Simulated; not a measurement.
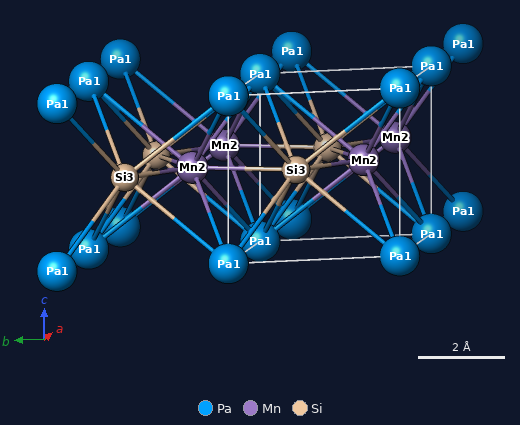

*The starting structure (ball-and-stick view of the cell of the calculation, repeated 2 × 2 × 1, seen at an oblique angle; atoms are numbered from 1 in the order of the input).*

# Geometry relaxation of PaMnSi (part 1 of 2)

System: PaMnSi (P-6m2, 3 atoms in the cell).
Method: DFT PBEsol, scalar-relativistic, plane waves, PAW, spin-polarised.

The structure was built on a prototype by a generator; it need not be a known phase. It belongs to a series of runs on one base structure; here: volume 20.656 Å³/atom. Figures and captions count atoms from 1; the log counts them from 0 in places.

## Input file
```yaml
crystal:
  lattice:
    - [4.25759985, 1.0e-10, 0.0]
    - [-2.1287999251, 3.6871896292, 0.0]
    - [0.0, 0.0, 3.9473231238]
  atoms:
    - { symbol: Pa, position: [0.0, 0.0, 0.0], spin: -0.58 }
    - { symbol: Mn, position: [0.6666666667, 0.3333333333, 0.5], spin: 2.87 }
    - { symbol: Si, position: [0.3333333333, 0.6666666667, 0.5] }
basis:
  ecutwfc: 420
  ecutrho_ratio: 4
kpoints:
  mp_grid: { grid: [6, 6, 4] }
hamiltonian:
  xc: pbesol
scf:
  occupations: { method: gaussian, width: 0.05 }
output:
  forces: true
  stress: true
  eigenvalues: true
  populations: true
magnetization:
  spin_polarized: true
relax:
  f_tol: 0.04
  max_steps: 40
  cell: { stress_tol: 0.4, fix: [volume] }
```

Launched with:
```bash
dft run input.yaml --threads 4 --pin off --max-ram 4096MiB --backend cpu --events-out ev --progress --plain --runs-dir out
```

## Output
```
Warning: where an SCF of this run starts from atoms to list the orders of its open shells, Pa (site 0, from 0) starts with -1.24 μB on its 5f shell, in the place of the -0.58 μB that the deck gives it: an open f shell starts with all that it can hold by Hund's first rule. To start from spheres of the given moment, type scf.initial_density.shell_occupations: []
Pa: projections on atomic orbitals take those of the free atom [Xe 4f14 5d10] 5f2 6s2 6p6 6d1 7s2, of charge +0.00 (hamiltonian.pseudopotentials.projection_atoms); the dataset's partial waves leave at most 6.5e-5 of an orbital's norm unspanned inside its sphere
band count auto-derived: 26 (N_el = 32.0; filled up to band 16; 22 by the electrons, moments and atoms)
Engine: dft, aarch64-unknown-linux-gnu
Pseudopotentials: kind: paw
Pseudopotential: Pa, paw, valence charge 13, recommended cutoff 420 eV (normal), Pa.paw
Pseudopotential: Mn, paw, valence charge 15, recommended cutoff 420 eV (normal), Mn.paw
Pseudopotential: Si, paw, valence charge 4, recommended cutoff 420 eV (normal), Si.paw
Functional definition: PBEsol
  exchange = pbesol_x
  correlation = pbesol_c
Crystal: 3 atoms, lattice volume = 61.967 Å³
Basis set: ecut = 420 eV, 1207 PW (Γ), exchange–correlation on 60×60×54 points (8 copies of the dense FFT grid, shifted against one another)
Bands: 26, of which v1, the nominal top of the filled ones, is band 16 counted from 1 (15 counted from 0)
Symmetry: 12 space group operations
Space group: P-6m2 (ITA 187), of the structure as read, at distance tolerance 4.0e-5 Å
Magnetic group: BNS 187.209 (UNI 1439), of the structure as read, at distance tolerance 4.0e-5 Å
k-points: 21 of 144 (time reversal used)
Non-local potential: Pa, projectors of the file, l = 0: 3, l = 1: 2, l = 2: 2, l = 3: 3
Non-local potential: Mn, projectors of the file, l = 0: 3, l = 1: 2, l = 2: 3, l = 3: 1
Non-local potential: Si, projectors of the file, l = 0: 2, l = 1: 2, l = 2: 2
PAW form: soft (Blöchl's): semilocal exchange-correlation on the pseudo side does not see the compensation charge
PAW frozen core: Pa, regenerated for the run's functional, and the local potential with it (the file was generated under x = pbe(κ = 0.804, μ = 0.2195149727645171), c = pbe(β = 0.06672455060314922))
PAW frozen core: Mn, regenerated for the run's functional, and the local potential with it (the file was generated under x = pbe(κ = 0.804, μ = 0.2195149727645171), c = pbe(β = 0.06672455060314922))
PAW frozen core: Si, regenerated for the run's functional, and the local potential with it (the file was generated under x = pbe(κ = 0.804, μ = 0.2195149727645171), c = pbe(β = 0.06672455060314922))
PAW one-centre angular grid: Pa, 590 points (default); XC on 64 Gauss nodes
PAW one-centre angular grid: Mn, 590 points (default); XC on 64 Gauss nodes
PAW one-centre angular grid: Si, 110 points (default); XC on 64 Gauss nodes
Initial density: superposition of atomic densities (chi_scale 0.1, normalization cell)
Starting moments: Σ|m| = 3.45 μB on 2 of 3 sites
Initial wavefunctions: pseudopotential atomic-orbital guess
Functional: x = pbesol(κ = 0.804, μ = 0.12345679012345678), c = pbesol(β = 0.046)
SCF iter   1: F=—  HF=-17957.838434 eV  |F-HF|=—  |Δ(HF+E_count)|=         —  Δρ=4.51e-2 (↑2.78e-2 ↓4.51e-2)  dr2=1.92e0  dr2_m=4.73e-1  M=2.296 μB ∫|m|=3.334 μB  β_m=0.30  ethr=3.10e-3  ⟨swp⟩=5.4  Hψ=4293  notcnv=0
Mixer restart at iter 1: flushing history
preconditioner: auto → Kerker (q_TF=auto, 2.444 Å⁻¹)  [metal: Δε(μ)=0.002 eV  Ē_g=8.343 eV  σ=0.050 eV  W_gap=0.03  n_scr=20 (ndim 8)  ℏωp=22.1 eV  f_vac=0.000  D(μ)=5.65/eV (n_scr^D=70)]
spin=Collinear: Kerker preconditioning applied to the charge; magnetization (m = ρ↑ − ρ↓) channel mixes plain (no charge-response kernel on spin).
SCF iter   2: F=—  HF=-17957.345576 eV  |F-HF|=—  |Δ(HF+E_count)|=   4.93e-1  Δρ=3.20e-2 (↑1.46e-2 ↓3.20e-2)  dr2=1.15e0  dr2_m=2.33e-1  M=2.320 μB ∫|m|=3.363 μB  β_m=0.50  ethr=3.10e-3  ⟨swp⟩=2.4  Hψ=1917  notcnv=0  defer=64
SCF iter   3: F=—  HF=-17957.575485 eV  |F-HF|=—  |Δ(HF+E_count)|=   2.30e-1  Δρ=1.69e-2 (↑7.62e-3 ↓1.69e-2)  dr2=5.00e-1  dr2_m=5.25e-2  M=2.292 μB ∫|m|=3.304 μB  β_m=0.75  ethr=3.10e-3  ⟨swp⟩=3.2  Hψ=1872  notcnv=0  defer=64
SCF iter   4: F=—  HF=-17957.621618 eV  |F-HF|=—  |Δ(HF+E_count)|=   4.61e-2  Δρ=6.56e-3 (↑2.46e-3 ↓6.56e-3)  dr2=6.80e-2  dr2_m=6.94e-3  M=2.157 μB ∫|m|=3.216 μB  β_m=0.88  ethr=1.56e-3  ⟨swp⟩=2.9  Hψ=2157  notcnv=0  defer=60
SCF iter   5: F=—  HF=-17957.641673 eV  |F-HF|=—  |Δ(HF+E_count)|=         —  Δρ=9.63e-3 (↑9.63e-3 ↓1.08e-3)  dr2=5.75e-2  dr2_m=1.28e-2  M=2.100 μB ∫|m|=3.054 μB  β_m=0.88  ethr=2.13e-4  ⟨swp⟩=2.2  Hψ=1827  notcnv=0  defer=59
Mixer restart at iter 5: flushing history
SCF iter   6: F=—  HF=-17957.661821 eV  |F-HF|=—  |Δ(HF+E_count)|=   2.01e-2  Δρ=9.14e-3 (↑9.14e-3 ↓4.36e-3)  dr2=8.06e-2  dr2_m=4.12e-3  M=2.110 μB ∫|m|=3.117 μB  β_m=0.63  ethr=1.80e-4  ⟨swp⟩=2.7  Hψ=2362  notcnv=0  defer=57
SCF iter   7: F=—  HF=-17957.650254 eV  |F-HF|=—  |Δ(HF+E_count)|=   1.16e-2  Δρ=2.06e-3 (↑2.06e-3 ↓7.14e-4)  dr2=4.83e-3  dr2_m=5.64e-4  M=2.102 μB ∫|m|=3.071 μB  β_m=0.80  ethr=1.80e-4  ⟨swp⟩=2.1  Hψ=2187  notcnv=0  defer=57
SCF iter   8: F=—  HF=-17957.653395 eV  |F-HF|=—  |Δ(HF+E_count)|=   3.14e-3  Δρ=5.91e-4 (↑5.91e-4 ↓5.36e-4)  dr2=7.40e-4  dr2_m=1.54e-5  M=2.100 μB ∫|m|=3.076 μB  β_m=0.90  ethr=1.51e-5  ⟨swp⟩=2.0  Hψ=2021  notcnv=0  defer=58
SCF iter   9: F=—  HF=-17957.653593 eV  |F-HF|=—  |Δ(HF+E_count)|=   1.98e-4  Δρ=1.82e-4 (↑1.82e-4 ↓7.72e-5)  dr2=1.96e-5  dr2_m=7.25e-6  M=2.097 μB ∫|m|=3.078 μB  β_m=0.90  ethr=2.31e-6  ⟨swp⟩=2.0  Hψ=1948  notcnv=0  defer=58
SCF iter  10: F=—  HF=-17957.653594 eV  |F-HF|=—  |Δ(HF+E_count)|=   1.12e-6  Δρ=6.24e-5 (↑6.24e-5 ↓3.97e-5)  dr2=3.75e-6  dr2_m=4.92e-7  M=2.097 μB ∫|m|=3.077 μB  β_m=0.95  ethr=6.13e-8  ⟨swp⟩=2.2  Hψ=1556  notcnv=0  defer=58
SCF iter  11: F=—  HF=-17957.653596 eV  |F-HF|=—  |Δ(HF+E_count)|=   2.69e-6  Δρ=2.17e-5 (↑8.29e-6 ↓2.17e-5)  dr2=8.21e-7  dr2_m=3.64e-8  M=2.097 μB ∫|m|=3.076 μB  β_m=0.97  ethr=1.17e-8  ⟨swp⟩=2.5  Hψ=1659  notcnv=0  defer=58
SCF iter  12: F=—  HF=-17957.653597 eV  |F-HF|=—  |Δ(HF+E_count)|=   8.42e-7  Δρ=1.36e-5 (↑5.26e-6 ↓1.36e-5)  dr2=1.04e-7  dr2_m=4.60e-8  M=2.097 μB ∫|m|=3.076 μB  β_m=0.99  ethr=2.57e-9  ⟨swp⟩=2.0  Hψ=1608  notcnv=0  defer=58
SCF iter  13: F=—  HF=-17957.653597 eV  |F-HF|=—  |Δ(HF+E_count)|=   2.41e-8  Δρ=3.73e-6 (↑3.73e-6 ↓2.36e-6)  dr2=2.32e-9  dr2_m=5.00e-9  M=2.097 μB ∫|m|=3.076 μB  β_m=0.99  ethr=3.24e-10  ⟨swp⟩=2.0  Hψ=1600  notcnv=0  defer=58
SCF iter  14: F=-17957.653597 eV  HF=-17957.653597 eV  |F-HF|=3.84e-9  |Δ(HF+E_count)|=  3.78e-10  Δρ=1.15e-6 (↑1.15e-6 ↓1.10e-6)  dr2=4.14e-9  dr2_m=8.50e-12  M=2.097 μB ∫|m|=3.076 μB  ethr=7.24e-12  ⟨swp⟩=6.9  Hψ=3880  notcnv=0
SCF 1 converged in 14 iterations: F = -17957.653597 eV  dr2 = 4.14e-9
  greatest PAW one-centre occupation: 1.001 electrons in one spin orbital (limit 2), on the Mn atom at site 1 (counted from 0), in its partial waves of l = 1
relax step   1: F+E_penalty+E_count = -17957.65359727 eV  Δ(F+E_penalty+E_count) = +0.000e0 eV  max|allowed force component| = 1.018e-16 eV/Å  Δτ_max = 0.0000 Å  P = -15.656 GPa  Ω = 61.967 Å³  fix = [volume]  reactions: volume -15.656 GPa  (14 SCF iters, dr2 threshold 1.00e-7 eV, accepted)
Basis set: ecut = 420 eV, 1195 PW (Γ), exchange–correlation on 60×60×54 points (8 copies of the dense FFT grid, shifted against one another)
Initial density: handed on by an earlier stage of this run
Starting moments: Σ|m| = 3.45 μB on 2 of 3 sites; this step starts from the density that it was given
Initial wavefunctions: those handed on with the density
iter 1 solved again at ethr=1.07e-6 eV; its pass at ethr=3.10e-3 eV (dr2=3.43e-4 eV) is discarded
SCF iter   1: F=—  HF=-17957.655662 eV  |F-HF|=—  |Δ(HF+E_count)|=         —  Δρ=7.62e-4 (↑7.62e-4 ↓6.65e-4)  dr2=3.59e-4  dr2_m=2.11e-4  M=2.104 μB ∫|m|=3.088 μB  β_m=0.65  ethr=1.07e-6  ⟨swp⟩=2.1  Hψ=6310  notcnv=0
preconditioner: auto → Kerker (q_TF=auto, 2.444 Å⁻¹)  [metal: Δε(μ)=0.008 eV  Ē_g=8.176 eV  σ=0.050 eV  W_gap=0.09  n_scr=20 (ndim 8)  ℏωp=22.1 eV  f_vac=0.000  D(μ)=4.79/eV (n_scr^D=58)]
spin=Collinear: Kerker preconditioning applied to the charge; magnetization (m = ρ↑ − ρ↓) channel mixes plain (no charge-response kernel on spin).
SCF iter   2: F=—  HF=-17957.655564 eV  |F-HF|=—  |Δ(HF+E_count)|=   9.83e-5  Δρ=4.36e-4 (↑1.73e-4 ↓4.36e-4)  dr2=1.15e-4  dr2_m=3.76e-5  M=2.103 μB ∫|m|=3.090 μB  β_m=0.64  ethr=1.07e-6  ⟨swp⟩=2.0  Hψ=1383  notcnv=0
SCF iter   3: F=—  HF=-17957.655669 eV  |F-HF|=—  |Δ(HF+E_count)|=   1.05e-4  Δρ=3.87e-4 (↑3.87e-4 ↓3.23e-4)  dr2=3.22e-5  dr2_m=6.39e-5  M=2.105 μB ∫|m|=3.098 μB  β_m=0.77  ethr=3.59e-7  ⟨swp⟩=2.0  Hψ=1723  notcnv=0
SCF iter   4: F=—  HF=-17957.655690 eV  |F-HF|=—  |Δ(HF+E_count)|=   2.11e-5  Δρ=1.86e-4 (↑1.08e-4 ↓1.86e-4)  dr2=2.16e-5  dr2_m=1.12e-5  M=2.106 μB ∫|m|=3.104 μB  β_m=0.88  ethr=1.01e-7  ⟨swp⟩=2.5  Hψ=1614  notcnv=0
SCF iter   5: F=—  HF=-17957.655694 eV  |F-HF|=—  |Δ(HF+E_count)|=   3.75e-6  Δρ=1.27e-4 (↑1.27e-4 ↓5.25e-5)  dr2=5.96e-6  dr2_m=3.23e-6  M=2.107 μB ∫|m|=3.112 μB  β_m=0.94  ethr=6.74e-8  ⟨swp⟩=2.1  Hψ=1644  notcnv=0
SCF iter   6: F=—  HF=-17957.655695 eV  |F-HF|=—  |Δ(HF+E_count)|=   9.68e-7  Δρ=2.91e-5 (↑2.91e-5 ↓2.38e-5)  dr2=1.69e-6  dr2_m=6.89e-9  M=2.107 μB ∫|m|=3.112 μB  β_m=0.96  ethr=1.86e-8  ⟨swp⟩=2.4  Hψ=1530  notcnv=0
SCF iter   7: F=—  HF=-17957.655697 eV  |F-HF|=—  |Δ(HF+E_count)|=   1.79e-6  Δρ=5.03e-6 (↑2.86e-6 ↓5.03e-6)  dr2=4.79e-8  dr2_m=2.63e-9  M=2.106 μB ∫|m|=3.110 μB  β_m=0.98  ethr=5.28e-9  ⟨swp⟩=2.1  Hψ=1622  notcnv=0
SCF iter   8: F=—  HF=-17957.655697 eV  |F-HF|=—  |Δ(HF+E_count)|=   1.35e-7  Δρ=2.80e-6 (↑2.44e-6 ↓2.80e-6)  dr2=2.14e-8  dr2_m=9.81e-11  M=2.106 μB ∫|m|=3.110 μB  β_m=0.99  ethr=1.50e-10  ⟨swp⟩=2.0  Hψ=1592  notcnv=0
SCF iter   9: F=-17957.655697 eV  HF=-17957.655697 eV  |F-HF|=6.40e-8  |Δ(HF+E_count)|=   2.89e-8  Δρ=6.08e-6 (↑2.39e-6 ↓6.08e-6)  dr2=7.05e-8  dr2_m=2.00e-9  M=2.106 μB ∫|m|=3.110 μB  ethr=6.69e-11  ⟨swp⟩=2.0  Hψ=3229  notcnv=0
SCF 2 converged in 9 iterations: F = -17957.655697 eV  dr2 = 7.05e-8
relax step   2: F+E_penalty+E_count = -17957.65569686 eV  Δ(F+E_penalty+E_count) = -2.100e-3 eV  max|allowed force component| = 4.318e-17 eV/Å  Δτ_max = 0.0000 Å  P = -15.762 GPa  Ω = 61.967 Å³  energy of the carried Pulay correction = +3.340e-6 eV  fix = [volume]  reactions: volume -15.762 GPa  (9 SCF iters, dr2 threshold 3.00e-7 eV, accepted)
Initial wavefunctions: pseudopotential atomic-orbital guess (no wavefunctions were taken with the density)
iter 1 solved again at ethr=6.61e-8 eV; its pass at ethr=3.10e-3 eV (dr2=2.11e-5 eV) is discarded
```

Cost: a run of the PBEsol fixed-volume relaxation behind this (3 atoms in its input) took 9.6 s (wall time) on 4 threads of Arm Neoverse V1, with a peak memory of 0.46 GiB. The host was shared, and the program was a development build.
